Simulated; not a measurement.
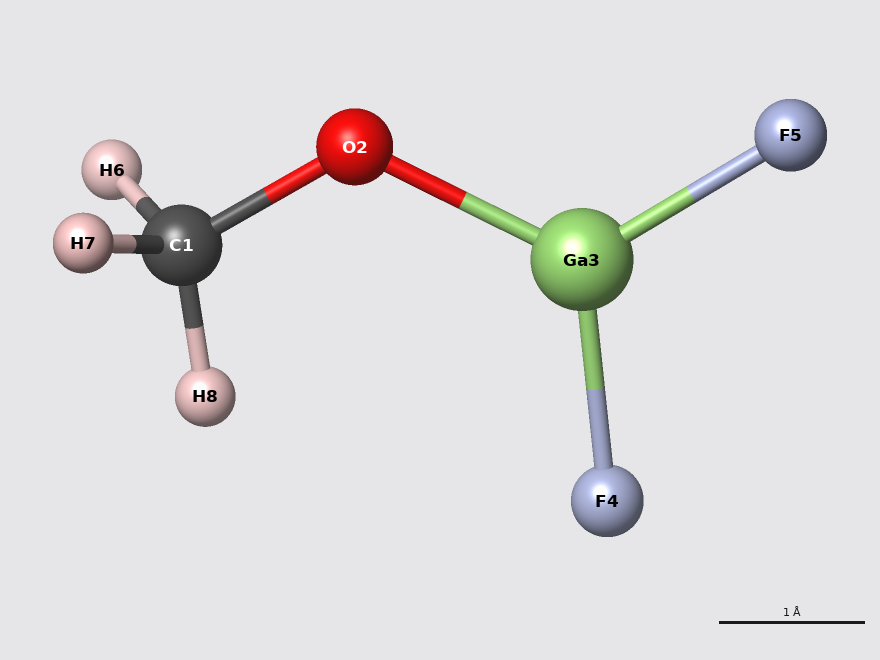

Figure made from data computed with an electronic-structure code.

The atoms are numbered. State: charge +1, doublet. Geometry: the geometry of the neutral molecule.

Q: Describe the coordination of atom 1.

A: C1 has 4 neighbours (O2 at 1.42, H6 at 1.09, H7 at 1.09, H8 at 1.09 Å); the arrangement is tetrahedral.

Q: What is the geometry at Ga3?

A: Ga3 has 3 neighbours (O2 at 1.75, F4 at 1.74, F5 at 1.73 Å); the arrangement is trigonal planar.

Q: What is the geometry at O2?

A: O2 has 2 neighbours (C1 at 1.42, Ga3 at 1.75 Å); the arrangement is bent.

Q: What is the dihedral angle C1–O2–Ga3–F4?

A: 0° in size, that is syn (eclipsed).

Run time: the PBE-D4/def2-TZVPP run behind this (8 atoms in its input) took 38 s on 2 threads (processor not recorded). The program was a development build.
